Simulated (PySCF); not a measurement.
# C₃H₈O₃Si (SMILES CO[SiH](C=O)OC): what the fields show

```xyz
15

C     1.6131   -1.6482    1.2255
O     1.2807   -0.2899    1.1028
Si    0.4188    0.3941   -0.1204
C     0.2376    2.2485    0.3165
O    -0.4689    2.9375   -0.3845
O    -1.0829   -0.2938   -0.1740
C    -2.0419   -0.0932   -1.1795
H     2.2132   -1.7822    2.1375
H     2.2104   -2.0033    0.3663
H     0.7118   -2.2790    1.3060
H     1.0827    0.2402   -1.4522
H     0.7533    2.6961    1.2114
H    -2.9124   -0.7317   -0.9677
H    -2.3764    0.9572   -1.2165
H    -1.6523   -0.3641   -2.1781
```

Geometry: PBE0-D3(BJ)/def2-SVP.

Method: PBE0/pcSseg-1, SCF density, gas phase, non-relativistic (PySCF).

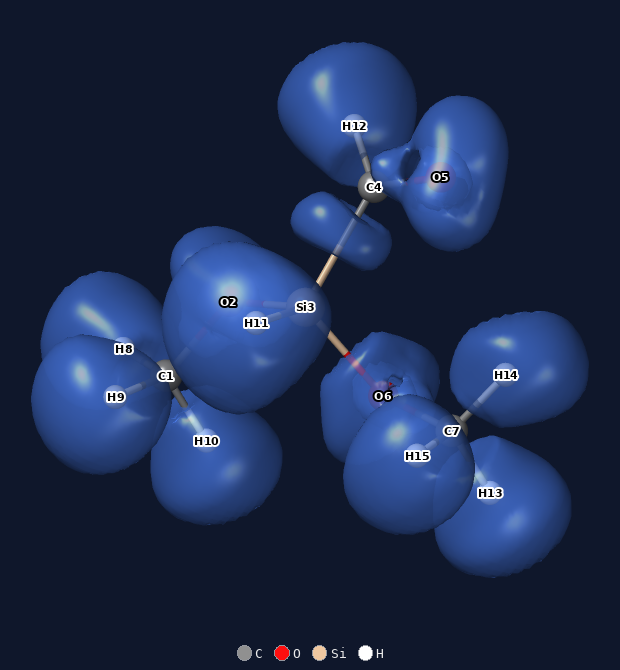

Figure 1. Isosurface of the electron localisation function at 0.75 (blue), seen at a tilt. Core shells and regions of very low density are left out.

Q: What do the ELF domains correspond to?

A: At this value the surface marks out one region between bonded C–Si atoms (shared pairs), eight regions around hydrogen nuclei and three regions on O in which the atom's valence shell and bonds are merged. Profiles from the grid: C–O (1.21 Å): the ELF peaks at about 0.85 between the atoms: a short, multiple covalent bond. Si–O (1.65 Å): the ELF peaks at about 0.85 between the atoms; a shared but strongly polarised pair.

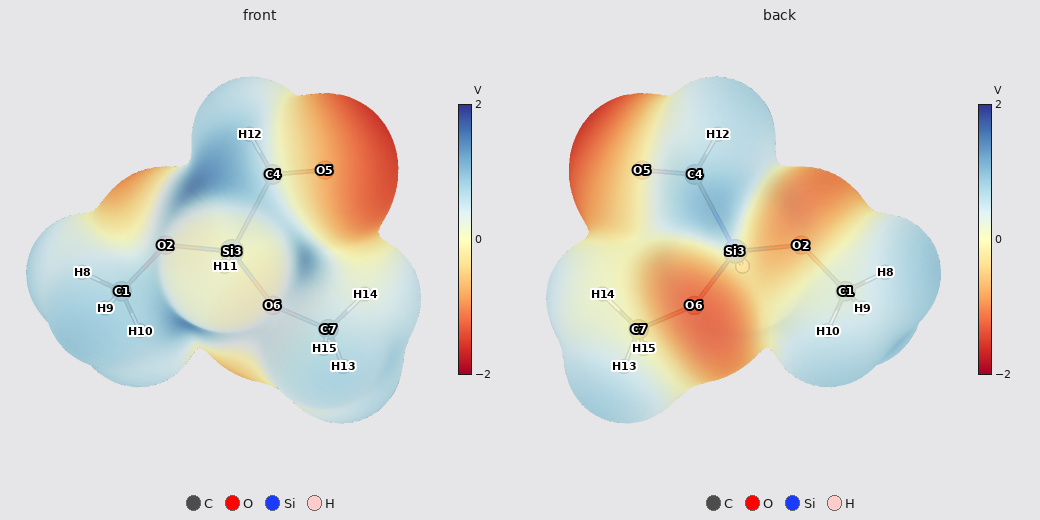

Figure 2. The electrostatic potential painted on the density surface at 0.002 e/bohr³, seen from the front and from behind; the colour scale runs from red (negative) to blue (positive).

Q: Which sites attract a positive test charge, and which a negative one?

A: A positive charge is drawn to the negative regions and a negative charge to the positive ones. The most negative region (about −1.5 V) lies over O5, the most positive (about +1.4 V) over Si3. O5 is a likely acceptor of a hydrogen bond.

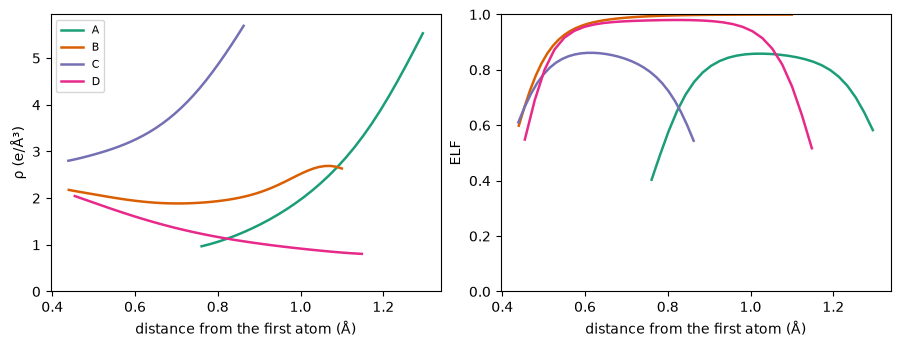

Figure 3. Electron density and electron localisation function along straight lines between neighbouring atoms. The curves leave out the atomic cores.

Q: Which curve belongs to which contact (C–H, C–O, C–Si and Si–O)? The first atom named is at distance zero.

A: Curve A: Si–O (1.65 Å): ρ is about 1.1 e/Å³ halfway; the ELF peaks at about 0.85 between the atoms (a shared but strongly polarised pair). Curve B: C–H (1.10 Å): ρ at the midpoint is about 2 e/Å³; the ELF climbs to about 1 towards the hydrogen, as it does in any bond to H: an ordinary covalent bond to hydrogen. Curve C: C–O (1.21 Å): ρ at the midpoint is about 3.3 e/Å³; the ELF peaks at about 0.85 between the atoms: a multiple bond. Curve D: C–Si (1.91 Å): the density is about 0.96 e/Å³ at the midpoint; the ELF peaks at about 1 between the atoms, as expected for localised, covalent bonding.

Run time: the PBE0/pcSseg-1 NMR shielding run behind this (15 atoms in its input) took 24 s (wall time) on one thread of Arm Neoverse V2, with a peak memory of 0.8 GiB. The host was shared, so the time is rough.
